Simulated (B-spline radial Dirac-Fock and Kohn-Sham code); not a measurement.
The ion Pa⁺ ([Rn] 5f2 6d2), which is not the ground configuration. The calculation used Dirac–Fock ΔSCF (average of configuration, Fermi nucleus, Breit and QED terms, no correlation) (a B-spline radial atomic code). Open shells are averaged over j.

What should this plot look like? Bars give the relaxation, Breit and QED contributions (eV) to the binding energies of the deepest subshells, counted from the Koopmans value, on an axis that is logarithmic beyond ±1 eV.

For 1s (bound by 112.60 keV) relaxation contributes −105 eV, the Breit interaction −462 eV and QED −246 eV, so Breit is the largest correction there. For 4p3/2 the three are −15.6 eV, −1.8 eV and −0.31 eV. Relaxation is largest in size for 1s.

The computed plot:

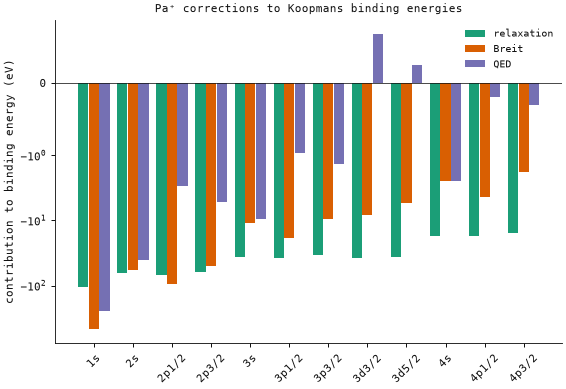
